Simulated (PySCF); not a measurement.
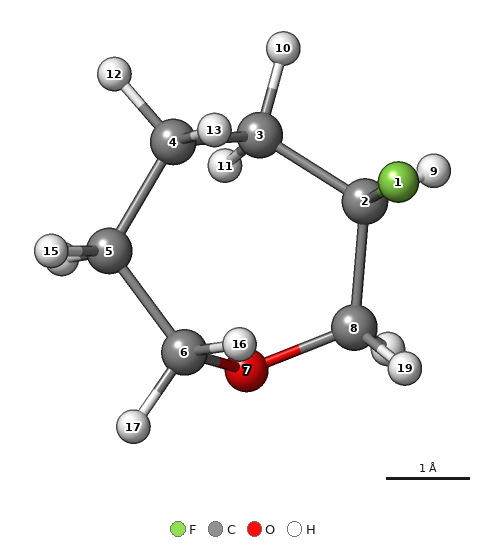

**Figure 1.** The structure (ball-and-stick view, seen at a tilt; atoms are numbered from 1 in the order of the input).

## C$_{6}$H$_{11}$FO: NMR shielding calculation

The run: NMR shielding calculation of C$_{6}$H$_{11}$FO. Method and program: GIAO B3LYP/pcSseg-1 NMR shielding, non-relativistic, gas phase (PySCF 2.14.0).

The geometry comes from this level: GFN2-xTB. Figures and captions count atoms from 1; the log counts them from 0 in places.

**Input**
```
{"job": {"kind": "nmr", "xc": "B3LYP", "basis": "pcSseg-1", "pop": true}, "charge": 0, "multiplicity": 1}
F     -1.142691    -0.125354     1.864629
C     -1.401375    -0.467297     0.544535
C     -0.305994    -1.406493     0.037208
C      1.107513    -0.955780     0.414701
C      1.626570     0.194218    -0.443224
C      0.719993     1.424675    -0.404514
O     -0.501494     1.198599    -1.084740
C     -1.581094     0.825239    -0.276803
H     -2.363751    -0.994827     0.579284
H     -0.483324    -2.394136     0.468017
H     -0.402396    -1.480037    -1.046949
H      1.782081    -1.806950     0.300571
H      1.117552    -0.663850     1.466723
H      1.706611    -0.131677    -1.482416
H      2.620786     0.482290    -0.097124
H      0.533187     1.734421     0.630401
H      1.207201     2.250348    -0.934087
H     -2.413089     0.694332    -0.973002
H     -1.836090     1.631529     0.429328
```

The first line tells a small driver script what to run in PySCF; the rest is the geometry in Å.

Run on 1 CPU thread, shared host.

Launched with:
```bash
OMP_NUM_THREADS=1 python <driver script> task.json out
```

**Output**
```
coarse grid: 15512 points
cycle   1  E = -410.0852822066  dE =  9.253e-01  |g| = 7.815e-01  |ddm| = 3.740e+00
cycle   2  E = -409.9472237032  dE =  1.381e-01  |g| = 1.197e+00  |ddm| = 1.699e+00
cycle   3  E = -410.1947535951  dE = -2.475e-01  |g| = 1.083e-01  |ddm| = 1.161e+00
cycle   4  E = -410.1966447544  dE = -1.891e-03  |g| = 4.843e-02  |ddm| = 1.109e-01
cycle   5  E = -410.1971332676  dE = -4.885e-04  |g| = 1.004e-02  |ddm| = 4.447e-02
cycle   6  E = -410.1971507418  dE = -1.747e-05  |g| = 3.082e-03  |ddm| = 1.000e-02
cycle   7  E = -410.1971524345  dE = -1.693e-06  |g| = 6.595e-04  |ddm| = 2.665e-03
final grid: 149152 points
cycle   8  E = -410.2794164172  dE = -6.242e-05  |g| = 8.719e-03  |ddm| = 3.426e-02
cycle   9  E = -410.2793995089  dE =  1.691e-05  |g| = 1.298e-02  |ddm| = 1.535e-02
cycle  10  E = -410.2794326189  dE = -3.311e-05  |g| = 1.072e-03  |ddm| = 9.131e-03
cycle  11  E = -410.2794328091  dE = -1.903e-07  |g| = 3.533e-04  |ddm| = 1.181e-03
cycle  12  E = -410.2794328335  dE = -2.431e-08  |g| = 7.350e-05  |ddm| = 3.703e-04
cycle  13  E = -410.2794328343  dE = -8.653e-10  |g| = 3.406e-05  |ddm| = 7.921e-05
cycle  14  E = -410.2794328345  dE = -1.805e-10  |g| = 4.912e-06  |ddm| = 2.600e-05
```

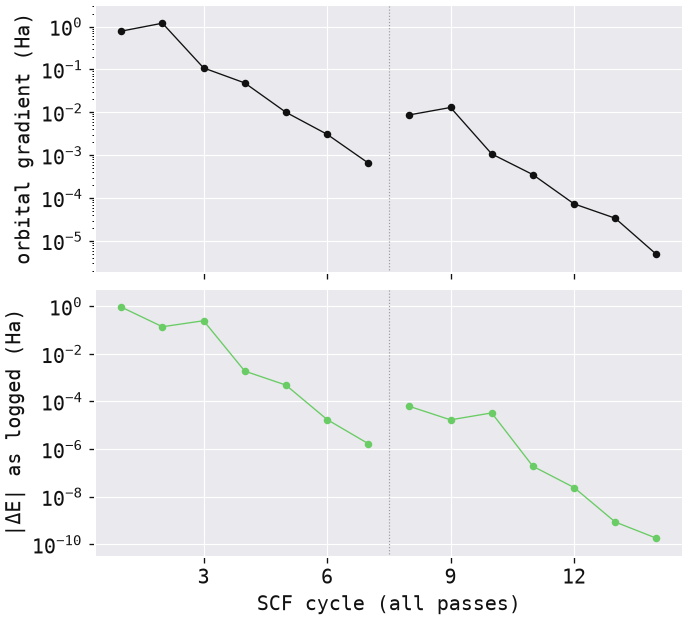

**Figure 2.** Convergence of the self-consistent field: orbital gradient and size of the energy change against the SCF cycle. The dotted line marks the change from a coarse to the final integration grid. The first 7 cycles use a coarse grid, the final grid takes over at cycle 8, and the field converges after 14 cycles in all.

```
converged SCF energy = -410.2794328345

GIAO shielding tensors (ppm)
atom      isotropic    diamagn.    paramagn.     s11        s22        s33       span
  0 F      365.656     477.464    -111.808    307.884    369.342    419.742    111.858
  1 C       82.499     244.736    -162.237     50.687     73.846    122.963     72.276
  2 C      147.858     248.516    -100.658    135.486    150.469    157.618     22.132
  3 C      156.817     245.998     -89.181    146.108    153.820    170.524     24.416
  4 C      143.947     247.227    -103.280    136.075    146.176    149.589     13.514
  5 C      104.734     244.768    -140.034     73.937     91.077    149.189     75.251
  6 O      277.895     397.921    -120.026    250.490    276.892    306.302     55.812
  7 C       99.349     242.128    -142.779     75.770     90.019    132.258     56.488
  8 H       26.755      29.666      -2.911     23.904     25.944     30.418      6.514
  9 H       29.616      29.990      -0.374     24.150     28.173     36.524     12.374
 10 H       30.087      31.642      -1.555     27.304     28.188     34.768      7.464
 11 H       30.202      29.659       0.543     24.618     28.687     37.301     12.683
 12 H       29.769      31.115      -1.345     25.735     29.328     34.245      8.510
 13 H       30.168      30.527      -0.359     26.481     28.468     35.554      9.073
 14 H       30.230      29.546       0.684     25.699     28.322     36.667     10.968
 15 H       28.554      30.960      -2.406     25.408     27.733     32.521      7.113
 16 H       27.536      28.602      -1.066     22.144     27.385     33.079     10.935
 17 H       27.709      28.746      -1.037     22.927     27.217     32.983     10.056
 18 H       27.740      28.782      -1.043     23.035     27.995     32.189      9.154
```

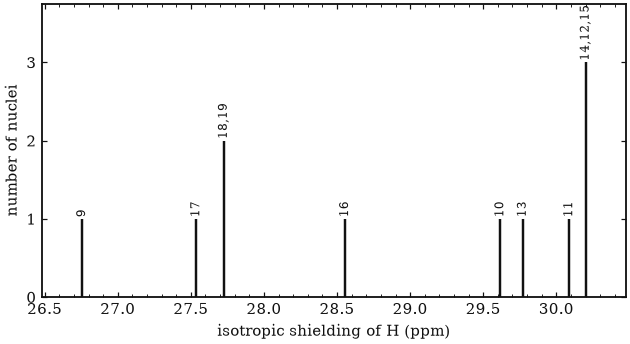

**Figure 3.** Isotropic shieldings of the hydrogen nuclei in this fixed geometry, labelled by atom number; shielding grows to the right, so chemical shift grows to the left. The least shielded is H9 (26.8 ppm), the most shielded H15 (30.2 ppm).

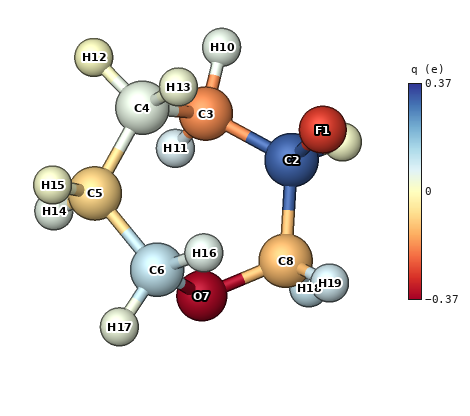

**Figure 4.** ESP-fitted charges, as the colour of each atom (ball-and-stick view, seen at a tilt; atoms are numbered from 1 in the order of the input). By element: F −0.28, C −0.18 to +0.31, O −0.35 and H +0.01 to +0.11 e.

**Summary**

- outcome: converged
- total energy: −410.279433 hartree
- HOMO: −7.09 eV
- LUMO: 1.03 eV
- dipole moment: 0.78 D
- isotropic shielding, F: 365.7 ppm
- isotropic shielding, C: 82.5 to 156.8 ppm
- isotropic shielding, O: 277.9 ppm
- isotropic shielding, H: 26.8 to 30.2 ppm
- wall time: 28 s
- peak memory: 0.86 GiB

**Remarks**

Settings chosen away from the usual ones: B3LYP/pcSseg-1.

Hardware: one thread of Arm Neoverse V2. The machine was shared with other jobs.
